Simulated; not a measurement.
```xyz
10
charge 1, multiplicity 1
Si   -0.8983    1.0434   -1.0654
O     1.0089   -0.3508    1.3114
Si   -0.1844   -0.9226    0.0042
H    -1.6472    0.5708   -2.2511
H     0.3451    1.7655   -1.4294
H    -1.7267    1.7936   -0.0969
H    -1.0963   -1.6323    0.9234
H     1.7788    0.1985    1.1011
H     1.1951   -0.9052    2.0846
H     0.6637   -1.8634   -0.7580
```

What structure does this define?

The species is H₇OSi₂⁺. The point group is C1. Coordination, clear cases only: 2 Si tetrahedral.

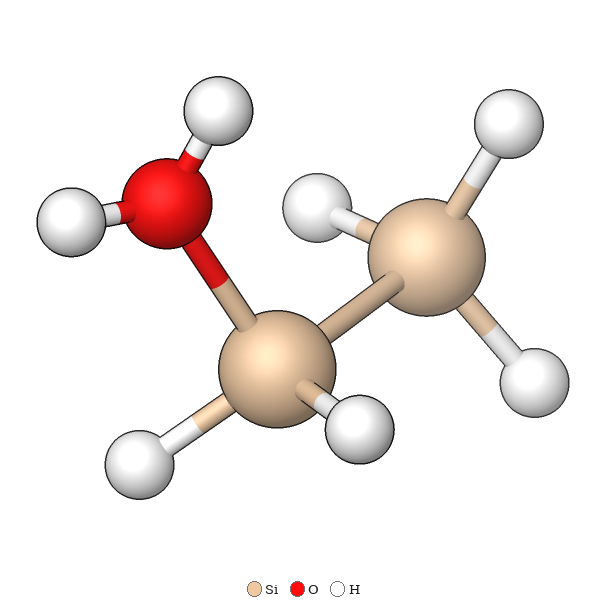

(Drawn from a calculation with the program.)

The PBE-D4/def2-TZVPP run behind this (10 atoms in its input) took 2.3 s on 2 threads of Arm Neoverse V1. The host was shared, and the program was a development build.
